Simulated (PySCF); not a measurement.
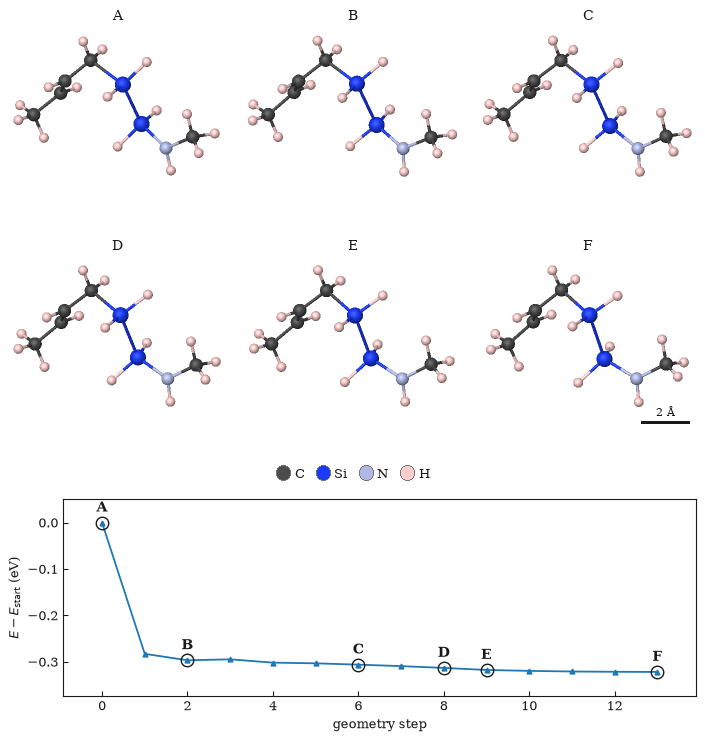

Frames of a relaxation of C$_{5}$H$_{15}$NSi$_{2}$, marked on the history of the run. The picture is a ball-and-stick view, seen at a tilt.

The start comes from GFN2-xTB. Its atoms were then displaced at random by about 0.01 Å.

Level of theory: PBE0-D3(BJ)/def2-SVP geometry optimisation, gas phase (PySCF). 

Q: What happens along the run?

A: After 13 geometry steps the energy has fallen by 0.322 eV. The atom that moves furthest after the best rigid fit is an H atom (0.85 Å). By element the largest moves are H 0.85 Å, Si 0.47 Å, C 0.33 Å, N 0.11 Å. Among the contacts that change: C–C 1.443 → 1.494 Å, H–Si 1.459 → 1.501 Å, C–Si 1.944 → 1.903 Å, H–Si 1.475 → 1.510 Å. Bond angles that change, for instance: Si–Si–H 115.9° → 110.9°, Si–Si–H 111.5° → 106.8°, N–Si–H 101.7° → 106.3°. Among other motions, groups turn about Si–Si by about 20°. From step 0 to 2: H atoms move most (0.17 Å), energy −0.297 eV. From step 2 to 6: an H atom moves most (0.15 Å), energy −0.009 eV. From step 6 to 8: H atoms move most (0.22 Å), energy −0.007 eV. From step 8 to 9: H atoms move most (0.19 Å), energy −0.004 eV. From step 9 to 13: an H atom moves most (0.17 Å), energy −0.004 eV.

Time and hardware: the PBE0-D3(BJ)/def2-SVP geometry optimisation behind this (23 atoms in its input) took 2.3 min (wall time) on one thread of AMD EPYC 9R45, with a peak memory of 0.88 GiB. The host was shared with other jobs, which can slow a run.
